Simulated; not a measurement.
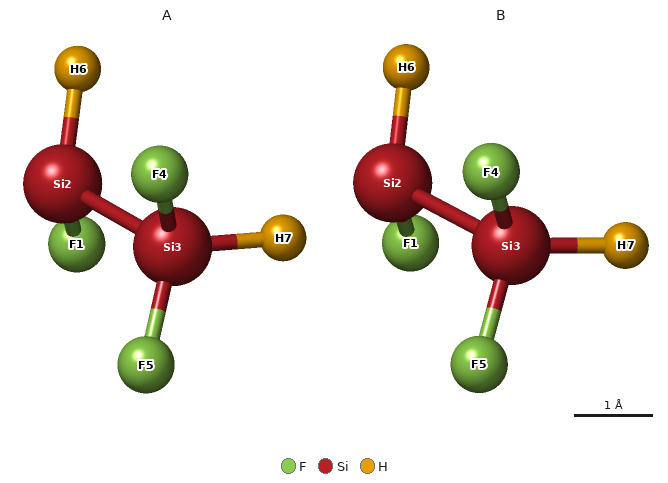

Two geometries of Si2H2F3 (multiplicity 2) (coarse preliminary run), drawn at one scale. One is the start of a relaxation, the other its converged end. Style: ball-and-stick. Shown from a free direction.

Theory: UKS PBE-D4/def2-SVP. (force threshold 0.03 eV/Å; at most 200 steps)

Which geometry has the lower energy?

Answer. Structure B is the relaxed one. The start comes from a force field. The atom that moves furthest after the best rigid fit is H7 (0.17 Å). By element the largest moves are H 0.17 Å, F 0.12 Å, Si 0.06 Å. Near-neighbour distances that change, for instance: F1–Si2 1.550 → 1.649 Å, Si3–F4 1.712 → 1.635 Å, Si2–Si3 2.298 → 2.355 Å, Si3–H7 1.471 → 1.500 Å. Bond angles that change, for instance: Si2–Si3–H7 113.0° → 119.9°, Si2–Si3–F4 109.7° → 104.1°, Si2–Si3–F5 111.9° → 108.8°. Over 4 accepted moves (5 points after the start) the energy falls by 0.339 eV. Largest force component: 3.7 eV/Å at the start, 0.018 eV/Å at the end. The line search rejected the trial step at point 4 of the run, counted from 0.

The run behind this (7 atoms in its input) took 7.5 s (wall time) on 4 threads of Arm Neoverse V1. Command: `dft run in.yaml --threads 4 --pin off --events-out ev --progress --plain --max-ram 10444MiB`. The host was shared, and the program was a development build.
